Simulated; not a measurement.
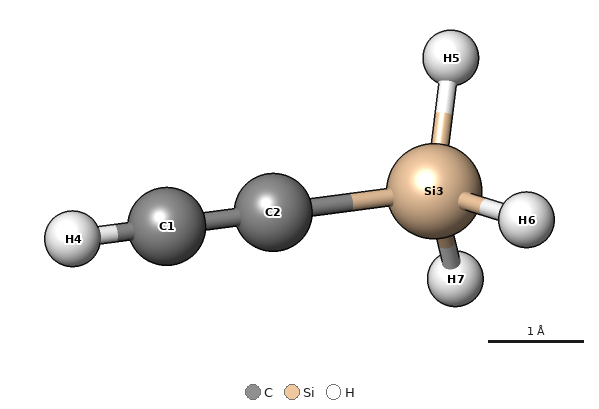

*The input geometry (ball-and-stick view, seen at a tilt; atoms are numbered from 1 in the order of the input).*

**Single-point calculation of C₂H₄Si**

C₂H₄Si, SMILES C#C[SiH3], computed with PBE0/6-311+G**, RKS.

The geometry comes from this level: PBE0-D4/def2-TZVP.

## Input file
```yaml
crystal:
  periodic: [false, false, false]
  atoms:
    - symbol: C
      position_ang: [-0.580700, -1.871400, 0.172200]
    - symbol: C
      position_ang: [-0.218500, -0.726500, 0.062400]
    - symbol: Si
      position_ang: [0.329800, 1.004300, -0.103800]
    - symbol: H
      position_ang: [-0.901000, -2.883500, 0.269300]
    - symbol: H
      position_ang: [-0.094500, 1.528300, -1.425000]
    - symbol: H
      position_ang: [-0.281700, 1.818100, 0.974900]
    - symbol: H
      position_ang: [1.807900, 1.062900, 0.004400]
basis:
  gaussian:
    orbitals: 6-311+G_st__st_-spherical.json
hamiltonian:
  xc: {name: PBE0}
accuracy: high
output: {orbitals: {seedname: orbitals}}
```

Command:
```bash
dft run run.yaml --threads 1 --pin off --max-ram 3480MiB --events-out events.jsonl --progress --plain --runs-dir runs
```

## Output
```
Functional definition: PBE0
  name "PBE0"
  parameter a = 0.25
  parameter kappa = 0.804
  parameter beta = 0.06672455060314922
  exchange = (1 - a)*pbe_x(kappa = kappa, mu = beta*pi^2/3) + a*exact_x
  correlation = pbe_c(beta = beta)
1694 factors; integrals over basis functions are off by at most 4.2e-9 eV
mean field evaluation 1: about -10004.5773 eV, gradient 4.3e1 eV
mean field evaluation 2: about -10003.2575 eV, gradient 4.7e1 eV
mean field evaluation 4: about -10009.2127 eV, gradient 6.5e0 eV
mean field evaluation 8: about -10009.3138 eV, gradient 8.4e-2 eV
mean field evaluation 16: about -10009.3138 eV, gradient 5.2e-7 eV
mean field -10009.31384647 eV, -367.8354993011 hartree, gradient 1.8e-8 eV, S^2 0.000000; 0 other end points of the search recorded, 0 dependent functions left out
reference -10009.31385113 eV, -367.8354994726 hartree; 15, 15 occupied and 83, 83 virtual orbitals, 1694 factors
Total energy: -10009.31385113 eV, -367.8354994726 hartree
```

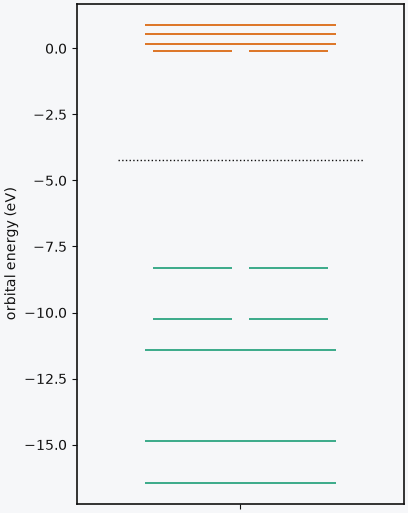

*Orbital energies near the frontier; the dotted line parts filled from empty levels, and levels within 0.02 eV of each other stand side by side.*

Highest filled −8.31 eV, lowest empty −0.11 eV, 8.20 eV apart.

## Results in brief

- outcome: converged
- total energy: −367.835499 hartree
- basis functions: 98
- SCF solution under orbital rotations: stable
- HOMO: −8.31 eV
- LUMO: −0.11 eV
- hardware: 1 thread of Arm Neoverse V1, 24 GiB of memory available, shared host
- wall time: 5.1 s
- peak memory: 0.25 GiB
